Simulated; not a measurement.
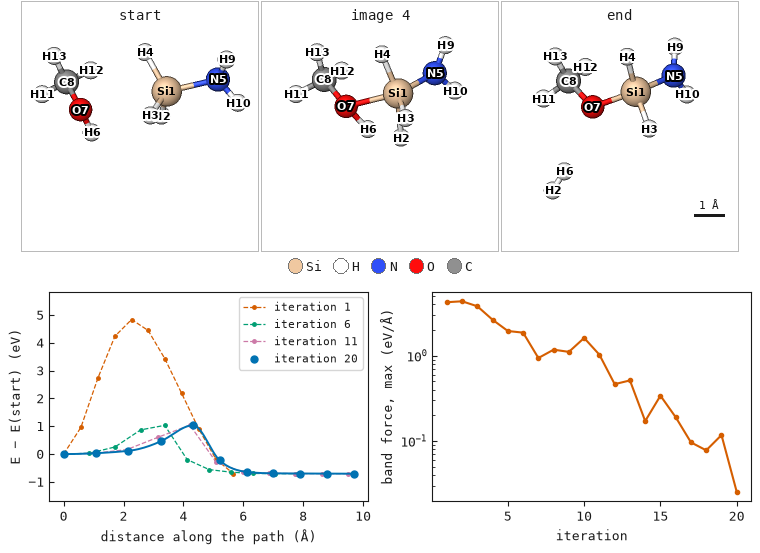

NEB run on CH9NOSi, made up of SiNH5 and CH₄O. Images are numbered from 0 (start) to 10 (end). The plot follows the band through its iterations. Style: ball-and-stick. Shown at a tilt.

These are results of RKS PBE/def2-SVP, not measurements.

Input
```yaml
crystal:
  periodic: [false, false, false]
  atoms:
    - { symbol: Si, position_ang: [-0.546033, -1.058916, 0.483226] }
    - { symbol: H, position_ang: [0.071434, -1.12683, -0.890908] }
    - { symbol: H, position_ang: [-1.960398, -0.545716, 0.334752] }
    - { symbol: H, position_ang: [0.219976, -0.138223, 1.388477] }
    - { symbol: "N", position_ang: [-0.372385, -2.667304, 1.166213] }
    - { symbol: H, position_ang: [-0.391502, 1.088, -1.706436] }
    - { symbol: O, position_ang: [-0.387932, 1.617406, -0.888108] }
    - { symbol: C, position_ang: [0.916374, 2.143352, -0.723584] }
    - { symbol: H, position_ang: [-0.610373, -2.778357, 2.156637] }
    - { symbol: H, position_ang: [-0.773691, -3.449742, 0.640378] }
    - { symbol: H, position_ang: [1.219186, 2.822106, -1.556508] }
    - { symbol: H, position_ang: [1.698962, 1.353646, -0.614689] }
    - { symbol: H, position_ang: [0.916383, 2.740678, 0.210752] }
basis:
  gaussian: { orbitals: def2-SVP }
hamiltonian:
  xc: pbe
neb:
  order_check: false
  images: 9
  f_tol: 0.03
  max_iterations: 60
  initial_path: linear
  final_atoms:
    - { symbol: Si, position_ang: [-0.9128917, -0.47644242, 0.83711324] }
    - { symbol: H, position_ang: [-0.81954865, 1.01485179, -3.39957252] }
    - { symbol: H, position_ang: [-2.2172223, -0.86553189, 0.21905156] }
    - { symbol: H, position_ang: [-1.0541229, 0.3231336, 2.10553244] }
    - { symbol: "N", position_ang: [-0.0368762, -1.9006483, 1.2915124] }
    - { symbol: H, position_ang: [-0.7594751, 0.84441128, -2.64980938] }
    - { symbol: O, position_ang: [-0.21601689, 0.49588767, -0.36085506] }
    - { symbol: C, position_ang: [1.03419545, 1.13376882, -0.19421633] }
    - { symbol: H, position_ang: [0.69364734, -1.86660207, 2.00472365] }
    - { symbol: H, position_ang: [0.12741907, -2.66071801, 0.6279213] }
    - { symbol: H, position_ang: [1.30724308, 1.6363912, -1.14529267] }
    - { symbol: H, position_ang: [1.84660616, 0.41207502, 0.05693514] }
    - { symbol: H, position_ang: [1.00704365, 1.9095233, 0.60715822] }
```

Run as
```bash
dft run input.yaml --threads 2 --pin off --max-ram 3072MiB --backend cpu --events-out ev --progress --plain --runs-dir out
```

Question: How did the profile develop, and is the result final?

Answer: The run is converged, with reservations. The band converged in 20 iterations. The largest component of the band force went from 4.2 to 0.025 eV/Å. The climbing image converged on the top of the path. Its curvatures weren't checked. The straight starting path can push atoms close together and costs iterations. The first iteration put the highest image at 4.84 eV. The highest point, image 4, lies 1.04 eV above the start and 1.74 eV above the end; the end is at −0.71 eV relative to the start.

Limits of the set-up: the start holds two separate molecules, 2.4 Å apart at their closest, whose relative position is a soft coordinate and is computed without a dispersion correction.

The run took 5.6 min on 2 threads of Arm Neoverse V1 (shared host), peak memory 0.14 GiB.
